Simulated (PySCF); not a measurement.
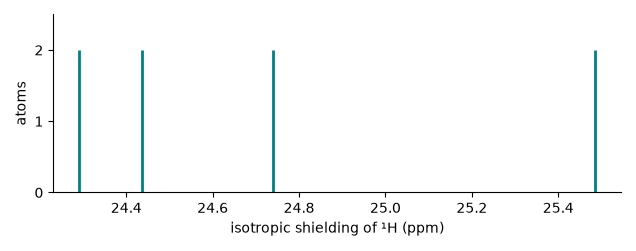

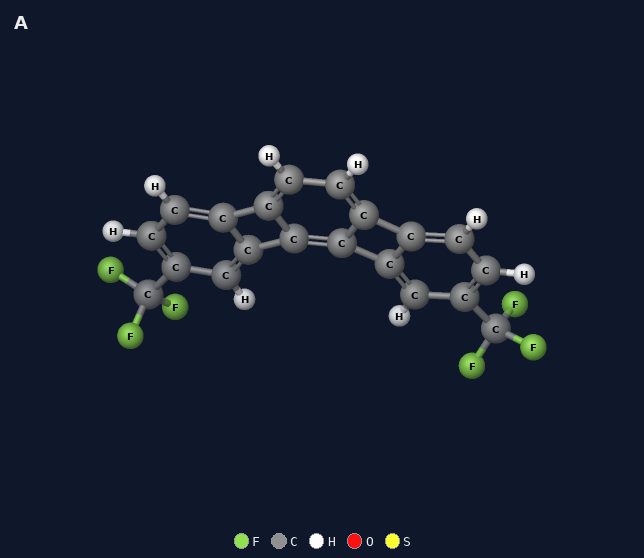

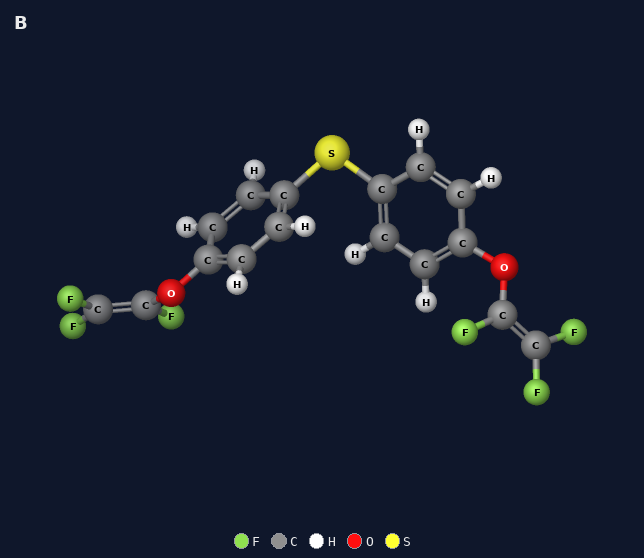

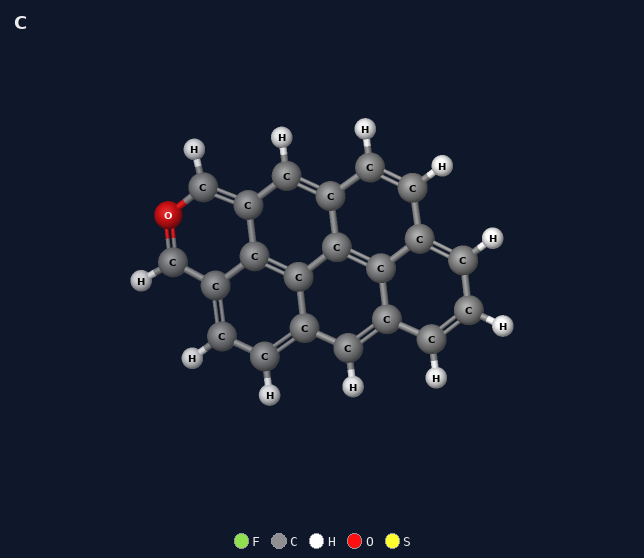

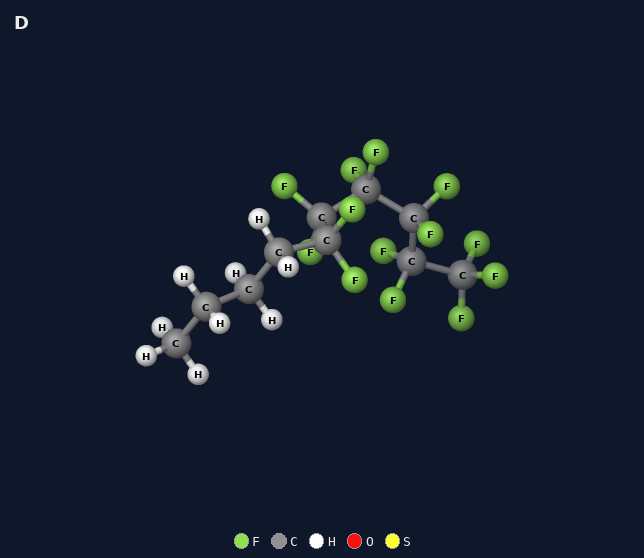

The sticks are computed shieldings of one of the molecules, for one fixed geometry (GFN2-xTB) without averaging over rotations. Low shielding means a high chemical shift. Method: GIAO KT2/pcSseg-1 NMR shielding, non-relativistic, gas phase (PySCF 2.14.0).

**Match the spectrum to a structure.**

A, `FC(F)(F)c1ccc2c3ccc4c5ccc(C(F)(F)F)cc5c4c3c2c1`. Its 8 H atoms give lines at 24.29 (2 atoms), 24.44 (2 atoms), 24.74 (2 atoms), 25.49 (2 atoms) ppm.

Run times: 4 timed runs behind this (KT2/pcSseg-1 NMR shielding; inputs of 32 to 34 atoms) needed 46 to 80 s of wall time each, on one thread of various Arm Neoverse and Intel Xeon processors. The hosts were shared with other jobs, which can slow a run.
